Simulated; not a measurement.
# CH₆MgOS: molecular dynamics (part 1 of 3)

- system: CH₆MgOS
- method: RKS r2SCAN-D4/def2-SVP

It belongs to a series of runs on one base structure; here: dynamics from the highest image of the converged band. Figures and captions count atoms from 1; the log counts them from 0 in places.

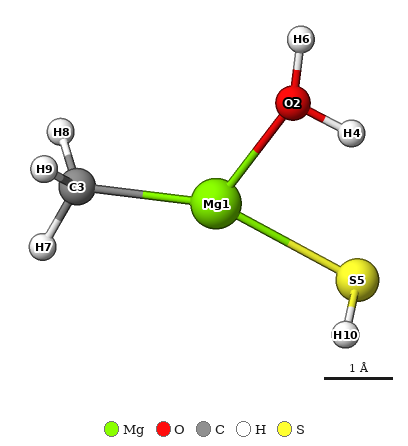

The starting structure (ball-and-stick view, seen at a tilt; atoms are numbered from 1 in the order of the input). Sticks mark near contacts. Bond lengths as drawn: C–H 1.10 to 1.11 Å, C–Mg 2.10 Å, H–O 0.97 to 0.99 Å, H–S 1.35 Å, Mg–O 2.07 Å and Mg–S 2.41 Å.

Input:
```yaml
crystal:
  periodic: [false, false, false]
  atoms:
    - { symbol: Mg, position_ang: [-0.15765, -0.344004, -0.098683] }
    - { symbol: O, position_ang: [-0.784813, 1.58468, -0.511559] }
    - { symbol: C, position_ang: [1.247519, -0.693039, 1.416984] }
    - { symbol: H, position_ang: [-1.431463, 1.34707, -1.218595] }
    - { symbol: S, position_ang: [-1.724671, -0.964205, -1.82101] }
    - { symbol: H, position_ang: [-0.957463, 2.471288, -0.169737] }
    - { symbol: H, position_ang: [1.569557, -1.747095, 1.484337] }
    - { symbol: H, position_ang: [0.856915, -0.425837, 2.416795] }
    - { symbol: H, position_ang: [2.166901, -0.093898, 1.280118] }
    - { symbol: H, position_ang: [-0.78493, -1.134762, -2.778649] }
basis:
  gaussian: { orbitals: def2-SVP }
hamiltonian:
  xc: r2scan
  dispersion: d4
md:
  timestep: 0.5
  n_steps: 200
  ensemble: nve
  temperature: 300.0
  initial_velocities: maxwell_boltzmann
  seed: 7845
```

Hardware: 2 threads of Intel Xeon @ 2.50GHz (Skylake/Cascade Lake), 16 GiB of memory available, shared host.

Launch command:
```bash
dft run input.yaml --threads 2 --pin off --max-ram 3072MiB --backend cpu --events-out ev --progress --plain --runs-dir out
```

Output:
```
Engine: dft, x86_64-unknown-linux-gnu
Functional definition: r2SCAN
  parameter k0 = 0.174
  parameter k1 = 0.065
  parameter a1 = 4.9479
  exchange = r2scan_x(k0 = k0, k1 = k1, a1 = a1)
  correlation = r2scan_c
1033 factors; their error is unknown
mean field evaluation 1: about -19441.6165 eV, gradient 7.0e1 eV
mean field evaluation 2: about -19424.2601 eV, gradient 1.0e2 eV
mean field evaluation 4: about -19452.6099 eV, gradient 6.1e0 eV
mean field evaluation 8: about -19452.7244 eV, gradient 1.6e-1 eV
mean field evaluation 16: about -19452.6747 eV, gradient 6.4e-5 eV
mean field -19452.67474828 eV, -714.8726115027 hartree, gradient 2.0e-5 eV, S^2 0.000000; 0 other end points of the search recorded, 0 dependent functions left out
the calculation of the forces begins
reference -19452.67476297 eV, -714.8726120426 hartree; 24, 24 occupied and 70, 70 virtual orbitals, 1033 factors
md step     0: t =     0.00 fs  T =   300.0 K  F+E_penalty+E_count = -19452.71354545 eV  E_kin = 0.310224 eV  conserved = -19452.40332146 eV  (29 SCF iters)
these checks for a lower state are left out or cut short: starts, cluster_reference, orbital_swaps, neighbouring_geometries, increment
1033 factors; their error is unknown
mean field -19452.66384815 eV, -714.8722109304 hartree, gradient 1.3e-5 eV, S^2 0.000000; 0 other end points of the search recorded, 0 dependent functions left out
the calculation of the forces begins
reference -19452.66386285 eV, -714.8722114706 hartree; 24, 24 occupied and 70, 70 virtual orbitals, 1033 factors
md step     1: t =     0.50 fs  T =   289.8 K  F+E_penalty+E_count = -19452.70263250 eV  E_kin = 0.299643 eV  conserved = -19452.40298913 eV  (30 SCF iters, 11 dispersion substeps)
[... from here on the SCF iterations and repeated set-up lines of each step are left out, up to the last step ...]
md step     2: t =     1.00 fs  T =   263.5 K  F+E_penalty+E_count = -19452.67478021 eV  E_kin = 0.272497 eV  conserved = -19452.40228352 eV  (29 SCF iters, 11 dispersion substeps)
md step     3: t =     1.50 fs  T =   231.5 K  F+E_penalty+E_count = -19452.64086658 eV  E_kin = 0.239367 eV  conserved = -19452.40149956 eV  (30 SCF iters, 11 dispersion substeps)
md step     4: t =     2.00 fs  T =   205.2 K  F+E_penalty+E_count = -19452.61312244 eV  E_kin = 0.212202 eV  conserved = -19452.40092079 eV  (30 SCF iters, 11 dispersion substeps)
md step     5: t =     2.50 fs  T =   193.3 K  F+E_penalty+E_count = -19452.60061684 eV  E_kin = 0.199871 eV  conserved = -19452.40074543 eV  (30 SCF iters, 11 dispersion substeps)
md step     6: t =     3.00 fs  T =   198.3 K  F+E_penalty+E_count = -19452.60610915 eV  E_kin = 0.205080 eV  conserved = -19452.40102935 eV  (30 SCF iters, 11 dispersion substeps)
md step     7: t =     3.50 fs  T =   216.2 K  F+E_penalty+E_count = -19452.62518235 eV  E_kin = 0.223518 eV  conserved = -19452.40166392 eV  (30 SCF iters, 11 dispersion substeps)
md step     8: t =     4.00 fs  T =   237.5 K  F+E_penalty+E_count = -19452.64799026 eV  E_kin = 0.245588 eV  conserved = -19452.40240218 eV  (29 SCF iters, 11 dispersion substeps)
md step     9: t =     4.50 fs  T =   251.7 K  F+E_penalty+E_count = -19452.66318242 eV  E_kin = 0.260254 eV  conserved = -19452.40292797 eV  (30 SCF iters, 11 dispersion substeps)
md step    10: t =     5.00 fs  T =   251.3 K  F+E_penalty+E_count = -19452.66285897 eV  E_kin = 0.259890 eV  conserved = -19452.40296902 eV  (29 SCF iters, 11 dispersion substeps)
md step    11: t =     5.50 fs  T =   236.2 K  F+E_penalty+E_count = -19452.64668248 eV  E_kin = 0.244221 eV  conserved = -19452.40246099 eV  (29 SCF iters, 11 dispersion substeps)
md step    12: t =     6.00 fs  T =   213.7 K  F+E_penalty+E_count = -19452.62263430 eV  E_kin = 0.220957 eV  conserved = -19452.40167768 eV  (29 SCF iters, 11 dispersion substeps)
md step    13: t =     6.50 fs  T =   194.9 K  F+E_penalty+E_count = -19452.60269410 eV  E_kin = 0.201572 eV  conserved = -19452.40112247 eV  (30 SCF iters, 11 dispersion substeps)
md step    14: t =     7.00 fs  T =   187.8 K  F+E_penalty+E_count = -19452.59530852 eV  E_kin = 0.194171 eV  conserved = -19452.40113791 eV  (29 SCF iters, 11 dispersion substeps)
md step    15: t =     7.50 fs  T =   192.2 K  F+E_penalty+E_count = -19452.60033717 eV  E_kin = 0.198730 eV  conserved = -19452.40160719 eV  (29 SCF iters, 11 dispersion substeps)
md step    16: t =     8.00 fs  T =   201.7 K  F+E_penalty+E_count = -19452.61066707 eV  E_kin = 0.208553 eV  conserved = -19452.40211449 eV  (30 SCF iters, 11 dispersion substeps)
md step    17: t =     8.50 fs  T =   208.8 K  F+E_penalty+E_count = -19452.61829368 eV  E_kin = 0.215950 eV  conserved = -19452.40234351 eV  (29 SCF iters, 11 dispersion substeps)
md step    18: t =     9.00 fs  T =   209.8 K  F+E_penalty+E_count = -19452.61922020 eV  E_kin = 0.216962 eV  conserved = -19452.40225793 eV  (29 SCF iters, 11 dispersion substeps)
md step    19: t =     9.50 fs  T =   205.3 K  F+E_penalty+E_count = -19452.61431607 eV  E_kin = 0.212314 eV  conserved = -19452.40200201 eV  (30 SCF iters, 11 dispersion substeps)
md step    20: t =    10.00 fs  T =   198.8 K  F+E_penalty+E_count = -19452.60730880 eV  E_kin = 0.205567 eV  conserved = -19452.40174164 eV  (30 SCF iters, 11 dispersion substeps)
md step    21: t =    10.50 fs  T =   194.0 K  F+E_penalty+E_count = -19452.60222315 eV  E_kin = 0.200636 eV  conserved = -19452.40158673 eV  (29 SCF iters, 11 dispersion substeps)
md step    22: t =    11.00 fs  T =   193.4 K  F+E_penalty+E_count = -19452.60155464 eV  E_kin = 0.199967 eV  conserved = -19452.40158776 eV  (29 SCF iters, 11 dispersion substeps)
md step    23: t =    11.50 fs  T =   196.9 K  F+E_penalty+E_count = -19452.60536778 eV  E_kin = 0.203617 eV  conserved = -19452.40175048 eV  (29 SCF iters, 11 dispersion substeps)
md step    24: t =    12.00 fs  T =   202.2 K  F+E_penalty+E_count = -19452.61117474 eV  E_kin = 0.209139 eV  conserved = -19452.40203623 eV  (29 SCF iters, 11 dispersion substeps)
md step    25: t =    12.50 fs  T =   205.3 K  F+E_penalty+E_count = -19452.61459897 eV  E_kin = 0.212249 eV  conserved = -19452.40234975 eV  (29 SCF iters, 11 dispersion substeps)
md step    26: t =    13.00 fs  T =   201.6 K  F+E_penalty+E_count = -19452.61096845 eV  E_kin = 0.208432 eV  conserved = -19452.40253645 eV  (30 SCF iters, 11 dispersion substeps)
md step    27: t =    13.50 fs  T =   188.9 K  F+E_penalty+E_count = -19452.59778155 eV  E_kin = 0.195355 eV  conserved = -19452.40242674 eV  (30 SCF iters, 11 dispersion substeps)
md step    28: t =    14.00 fs  T =   169.5 K  F+E_penalty+E_count = -19452.57722962 eV  E_kin = 0.175267 eV  conserved = -19452.40196218 eV  (30 SCF iters, 11 dispersion substeps)
md step    29: t =    14.50 fs  T =   150.3 K  F+E_penalty+E_count = -19452.55681971 eV  E_kin = 0.155474 eV  conserved = -19452.40134590 eV  (30 SCF iters, 11 dispersion substeps)
md step    30: t =    15.00 fs  T =   140.3 K  F+E_penalty+E_count = -19452.54605602 eV  E_kin = 0.145051 eV  conserved = -19452.40100499 eV  (29 SCF iters, 11 dispersion substeps)
md step    31: t =    15.50 fs  T =   143.9 K  F+E_penalty+E_count = -19452.55004344 eV  E_kin = 0.148799 eV  conserved = -19452.40124490 eV  (29 SCF iters, 11 dispersion substeps)
md step    32: t =    16.00 fs  T =   157.8 K  F+E_penalty+E_count = -19452.56507998 eV  E_kin = 0.163162 eV  conserved = -19452.40191796 eV  (29 SCF iters, 11 dispersion substeps)
md step    33: t =    16.50 fs  T =   172.4 K  F+E_penalty+E_count = -19452.58082856 eV  E_kin = 0.178279 eV  conserved = -19452.40254971 eV  (30 SCF iters, 11 dispersion substeps)
md step    34: t =    17.00 fs  T =   178.5 K  F+E_penalty+E_count = -19452.58730331 eV  E_kin = 0.184534 eV  conserved = -19452.40276911 eV  (30 SCF iters, 11 dispersion substeps)
md step    35: t =    17.50 fs  T =   172.2 K  F+E_penalty+E_count = -19452.58058474 eV  E_kin = 0.178047 eV  conserved = -19452.40253748 eV  (28 SCF iters, 11 dispersion substeps)
md step    36: t =    18.00 fs  T =   156.4 K  F+E_penalty+E_count = -19452.56373276 eV  E_kin = 0.161684 eV  conserved = -19452.40204901 eV  (29 SCF iters, 11 dispersion substeps)
md step    37: t =    18.50 fs  T =   137.8 K  F+E_penalty+E_count = -19452.54404392 eV  E_kin = 0.142506 eV  conserved = -19452.40153745 eV  (30 SCF iters, 11 dispersion substeps)
md step    38: t =    19.00 fs  T =   124.0 K  F+E_penalty+E_count = -19452.52944197 eV  E_kin = 0.128271 eV  conserved = -19452.40117056 eV  (30 SCF iters, 11 dispersion substeps)
md step    39: t =    19.50 fs  T =   120.6 K  F+E_penalty+E_count = -19452.52572019 eV  E_kin = 0.124681 eV  conserved = -19452.40103936 eV  (30 SCF iters, 11 dispersion substeps)
md step    40: t =    20.00 fs  T =   129.4 K  F+E_penalty+E_count = -19452.53496494 eV  E_kin = 0.133785 eV  conserved = -19452.40118015 eV  (29 SCF iters, 11 dispersion substeps)
md step    41: t =    20.50 fs  T =   148.3 K  F+E_penalty+E_count = -19452.55493450 eV  E_kin = 0.153355 eV  conserved = -19452.40157922 eV  (30 SCF iters, 11 dispersion substeps)
md step    42: t =    21.00 fs  T =   171.4 K  F+E_penalty+E_count = -19452.57935354 eV  E_kin = 0.177207 eV  conserved = -19452.40214693 eV  (30 SCF iters, 11 dispersion substeps)
md step    43: t =    21.50 fs  T =   190.3 K  F+E_penalty+E_count = -19452.59948339 eV  E_kin = 0.196798 eV  conserved = -19452.40268585 eV  (29 SCF iters, 11 dispersion substeps)
md step    44: t =    22.00 fs  T =   197.7 K  F+E_penalty+E_count = -19452.60732853 eV  E_kin = 0.204411 eV  conserved = -19452.40291710 eV  (29 SCF iters, 11 dispersion substeps)
md step    45: t =    22.50 fs  T =   190.8 K  F+E_penalty+E_count = -19452.59988591 eV  E_kin = 0.197254 eV  conserved = -19452.40263165 eV  (29 SCF iters, 11 dispersion substeps)
md step    46: t =    23.00 fs  T =   174.2 K  F+E_penalty+E_count = -19452.58205361 eV  E_kin = 0.180133 eV  conserved = -19452.40192040 eV  (30 SCF iters, 11 dispersion substeps)
md step    47: t =    23.50 fs  T =   158.3 K  F+E_penalty+E_count = -19452.56493397 eV  E_kin = 0.163698 eV  conserved = -19452.40123645 eV  (30 SCF iters, 11 dispersion substeps)
md step    48: t =    24.00 fs  T =   152.7 K  F+E_penalty+E_count = -19452.55896906 eV  E_kin = 0.157902 eV  conserved = -19452.40106707 eV  (29 SCF iters, 11 dispersion substeps)
md step    49: t =    24.50 fs  T =   159.9 K  F+E_penalty+E_count = -19452.56679513 eV  E_kin = 0.165316 eV  conserved = -19452.40147944 eV  (30 SCF iters, 11 dispersion substeps)
md step    50: t =    25.00 fs  T =   174.2 K  F+E_penalty+E_count = -19452.58219702 eV  E_kin = 0.180100 eV  conserved = -19452.40209664 eV  (29 SCF iters, 11 dispersion substeps)
md step    51: t =    25.50 fs  T =   186.7 K  F+E_penalty+E_count = -19452.59555336 eV  E_kin = 0.193050 eV  conserved = -19452.40250305 eV  (29 SCF iters, 11 dispersion substeps)
md step    52: t =    26.00 fs  T =   191.1 K  F+E_penalty+E_count = -19452.60013242 eV  E_kin = 0.197584 eV  conserved = -19452.40254860 eV  (30 SCF iters, 11 dispersion substeps)
md step    53: t =    26.50 fs  T =   186.0 K  F+E_penalty+E_count = -19452.59467982 eV  E_kin = 0.192361 eV  conserved = -19452.40231890 eV  (30 SCF iters, 11 dispersion substeps)
md step    54: t =    27.00 fs  T =   174.5 K  F+E_penalty+E_count = -19452.58238388 eV  E_kin = 0.180411 eV  conserved = -19452.40197272 eV  (31 SCF iters, 11 dispersion substeps)
md step    55: t =    27.50 fs  T =   161.3 K  F+E_penalty+E_count = -19452.56848371 eV  E_kin = 0.166840 eV  conserved = -19452.40164328 eV  (30 SCF iters, 11 dispersion substeps)
md step    56: t =    28.00 fs  T =   151.5 K  F+E_penalty+E_count = -19452.55810118 eV  E_kin = 0.156679 eV  conserved = -19452.40142177 eV  (29 SCF iters, 11 dispersion substeps)
md step    57: t =    28.50 fs  T =   148.3 K  F+E_penalty+E_count = -19452.55469660 eV  E_kin = 0.153328 eV  conserved = -19452.40136849 eV  (31 SCF iters, 11 dispersion substeps)
md step    58: t =    29.00 fs  T =   152.4 K  F+E_penalty+E_count = -19452.55907153 eV  E_kin = 0.157559 eV  conserved = -19452.40151207 eV  (31 SCF iters, 11 dispersion substeps)
md step    59: t =    29.50 fs  T =   161.6 K  F+E_penalty+E_count = -19452.56896649 eV  E_kin = 0.167141 eV  conserved = -19452.40182571 eV  (29 SCF iters, 11 dispersion substeps)
md step    60: t =    30.00 fs  T =   171.6 K  F+E_penalty+E_count = -19452.57960672 eV  E_kin = 0.177414 eV  conserved = -19452.40219238 eV  (29 SCF iters, 11 dispersion substeps)
md step    61: t =    30.50 fs  T =   177.2 K  F+E_penalty+E_count = -19452.58564189 eV  E_kin = 0.183237 eV  conserved = -19452.40240448 eV  (29 SCF iters, 11 dispersion substeps)
md step    62: t =    31.00 fs  T =   176.1 K  F+E_penalty+E_count = -19452.58433802 eV  E_kin = 0.182076 eV  conserved = -19452.40226220 eV  (29 SCF iters, 11 dispersion substeps)
md step    63: t =    31.50 fs  T =   170.8 K  F+E_penalty+E_count = -19452.57839502 eV  E_kin = 0.176617 eV  conserved = -19452.40177811 eV  (29 SCF iters, 11 dispersion substeps)
md step    64: t =    32.00 fs  T =   168.4 K  F+E_penalty+E_count = -19452.57541974 eV  E_kin = 0.174117 eV  conserved = -19452.40130272 eV  (29 SCF iters, 11 dispersion substeps)
md step    65: t =    32.50 fs  T =   175.3 K  F+E_penalty+E_count = -19452.58255118 eV  E_kin = 0.181256 eV  conserved = -19452.40129512 eV  (30 SCF iters, 11 dispersion substeps)
md step    66: t =    33.00 fs  T =   191.4 K  F+E_penalty+E_count = -19452.59980361 eV  E_kin = 0.197956 eV  conserved = -19452.40184786 eV  (29 SCF iters, 11 dispersion substeps)
md step    67: t =    33.50 fs  T =   209.1 K  F+E_penalty+E_count = -19452.61879111 eV  E_kin = 0.216240 eV  conserved = -19452.40255141 eV  (30 SCF iters, 11 dispersion substeps)
md step    68: t =    34.00 fs  T =   218.3 K  F+E_penalty+E_count = -19452.62868148 eV  E_kin = 0.225784 eV  conserved = -19452.40289776 eV  (29 SCF iters, 11 dispersion substeps)
md step    69: t =    34.50 fs  T =   213.8 K  F+E_penalty+E_count = -19452.62375943 eV  E_kin = 0.221055 eV  conserved = -19452.40270438 eV  (30 SCF iters, 11 dispersion substeps)
md step    70: t =    35.00 fs  T =   197.6 K  F+E_penalty+E_count = -19452.60643723 eV  E_kin = 0.204291 eV  conserved = -19452.40214620 eV  (30 SCF iters, 11 dispersion substeps)
md step    71: t =    35.50 fs  T =   177.3 K  F+E_penalty+E_count = -19452.58489760 eV  E_kin = 0.183361 eV  conserved = -19452.40153679 eV  (30 SCF iters, 11 dispersion substeps)
md step    72: t =    36.00 fs  T =   161.7 K  F+E_penalty+E_count = -19452.56839330 eV  E_kin = 0.167261 eV  conserved = -19452.40113226 eV  (30 SCF iters, 11 dispersion substeps)
md step    73: t =    36.50 fs  T =   156.8 K  F+E_penalty+E_count = -19452.56320615 eV  E_kin = 0.162152 eV  conserved = -19452.40105396 eV  (30 SCF iters, 11 dispersion substeps)
md step    74: t =    37.00 fs  T =   163.7 K  F+E_penalty+E_count = -19452.57061087 eV  E_kin = 0.169315 eV  conserved = -19452.40129603 eV  (31 SCF iters, 11 dispersion substeps)
md step    75: t =    37.50 fs  T =   179.0 K  F+E_penalty+E_count = -19452.58684461 eV  E_kin = 0.185075 eV  conserved = -19452.40176928 eV  (30 SCF iters, 11 dispersion substeps)
md step    76: t =    38.00 fs  T =   195.5 K  F+E_penalty+E_count = -19452.60449045 eV  E_kin = 0.202154 eV  conserved = -19452.40233602 eV  (30 SCF iters, 11 dispersion substeps)
md step    77: t =    38.50 fs  T =   204.9 K  F+E_penalty+E_count = -19452.61473611 eV  E_kin = 0.211917 eV  conserved = -19452.40281946 eV  (29 SCF iters, 11 dispersion substeps)
md step    78: t =    39.00 fs  T =   200.5 K  F+E_penalty+E_count = -19452.61029705 eV  E_kin = 0.207292 eV  conserved = -19452.40300532 eV  (29 SCF iters, 11 dispersion substeps)
md step    79: t =    39.50 fs  T =   180.0 K  F+E_penalty+E_count = -19452.58881686 eV  E_kin = 0.186115 eV  conserved = -19452.40270158 eV  (29 SCF iters, 11 dispersion substeps)
md step    80: t =    40.00 fs  T =   148.7 K  F+E_penalty+E_count = -19452.55564418 eV  E_kin = 0.153736 eV  conserved = -19452.40190838 eV  (28 SCF iters, 11 dispersion substeps)
md step    81: t =    40.50 fs  T =   118.4 K  F+E_penalty+E_count = -19452.52343852 eV  E_kin = 0.122455 eV  conserved = -19452.40098386 eV  (30 SCF iters, 11 dispersion substeps)
md step    82: t =    41.00 fs  T =   102.5 K  F+E_penalty+E_count = -19452.50647439 eV  E_kin = 0.105960 eV  conserved = -19452.40051433 eV  (29 SCF iters, 11 dispersion substeps)
md step    83: t =    41.50 fs  T =   107.4 K  F+E_penalty+E_count = -19452.51191076 eV  E_kin = 0.111083 eV  conserved = -19452.40082766 eV  (30 SCF iters, 11 dispersion substeps)
md step    84: t =    42.00 fs  T =   129.0 K  F+E_penalty+E_count = -19452.53501869 eV  E_kin = 0.133351 eV  conserved = -19452.40166797 eV  (30 SCF iters, 11 dispersion substeps)
md step    85: t =    42.50 fs  T =   155.1 K  F+E_penalty+E_count = -19452.56286730 eV  E_kin = 0.160399 eV  conserved = -19452.40246800 eV  (30 SCF iters, 11 dispersion substeps)
md step    86: t =    43.00 fs  T =   173.9 K  F+E_penalty+E_count = -19452.58271899 eV  E_kin = 0.179871 eV  conserved = -19452.40284752 eV  (30 SCF iters, 11 dispersion substeps)
```

The r2SCAN-D4/def2-SVP dynamics run behind this (10 atoms in its input) took 8.6 min (wall time) on 2 threads of Intel Xeon Platinum 8259CL (Skylake/Cascade Lake). The machine was shared with other jobs. The program was a development build.
